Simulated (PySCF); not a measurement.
**C2H7ClSi (SiHMe2Cl): density, localisation and related maps**

Input

```
{"job": {"kind": "nmr", "xc": "PBE0", "basis": "pcSseg-1"}, "charge": 0, "multiplicity": 1}
Si    -0.254927    -0.465098     0.434833
H     -0.316705    -0.586027     1.921364
C      1.512418    -0.507405    -0.164297
H      2.004540    -1.440578     0.148783
H      2.088658     0.338701     0.242977
H      1.546768    -0.455308    -1.263396
C     -1.172301     1.054886    -0.143886
H     -2.218590     1.035066     0.196297
H     -1.169199     1.110129    -1.243410
H     -0.697884     1.967769     0.250848
Cl    -1.224707    -2.137625    -0.349213
```

Command:

```sh
OMP_NUM_THREADS=1 python probes_run.py task.json out
```

Geometry: PBE0-D3(BJ)/def2-SVP.

Computed with PySCF, PBE0/pcSseg-1, SCF density, gas phase, non-relativistic.

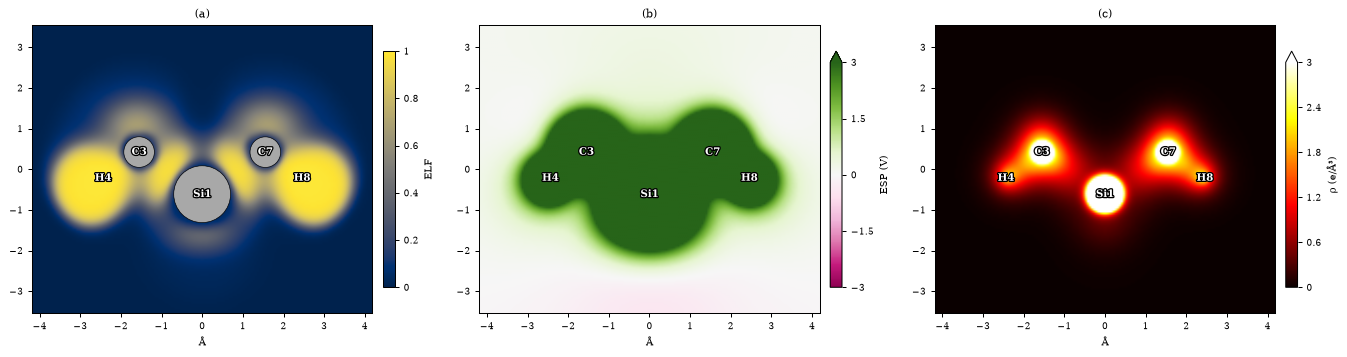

Figure 1. (a) ELF; (b) electrostatic potential; (c) total electron density on the plane of atoms Si1, C7 and H8. Grey discs cover the atomic cores in the ELF map.

Q: Interpret the plot.

A: The section cuts through Si, C and H sites. C–Si (1.87 Å): ρ at the midpoint is about 0.97 e/Å³; the ELF peaks at about 0.95 between the atoms, as expected for localised, covalent bonding. C–H (1.10 Å): the density is about 1.9 e/Å³ at the midpoint; the ELF climbs to about 1 towards the hydrogen, as it does in any bond to H: a covalent bond by its length. In this plane, outside the dense part of the molecule, the potential is most negative (−0.4 V) near Cl11, which lies off the plane.

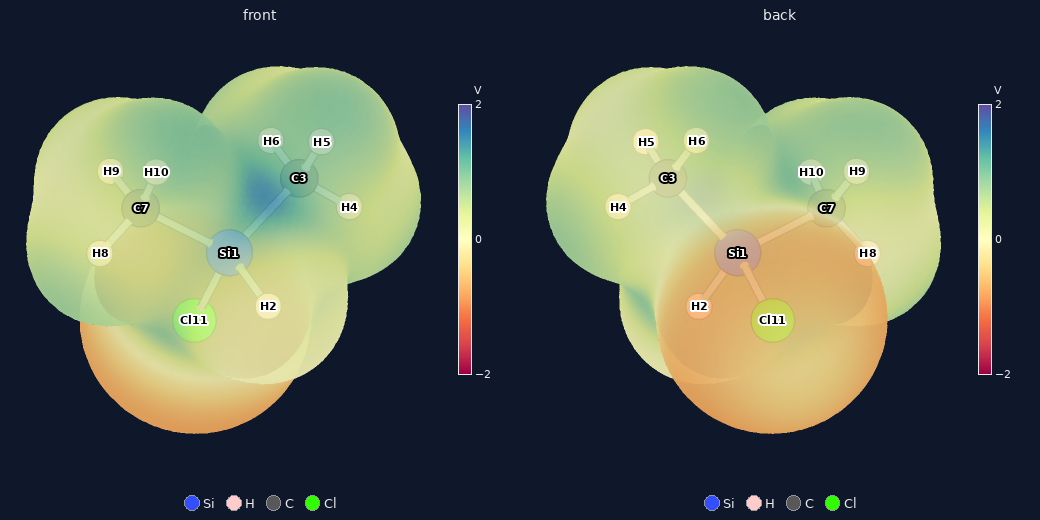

Figure 2. The electrostatic potential painted on the density surface at 0.002 e/bohr³, seen from the front and from behind; the colour scale runs from red (negative) to blue (positive).

Q: Where is the surface potential most negative and most positive?

A: The most negative region (about −0.8 V) lies over Cl11, the most positive (about +1.5 V) over Si1.

Time and hardware: the PBE0/pcSseg-1 NMR shielding run behind this (11 atoms in its input) needed 13 s on one thread of Arm Neoverse V1, with a peak memory of 0.61 GiB. The host was shared, so the time is rough.
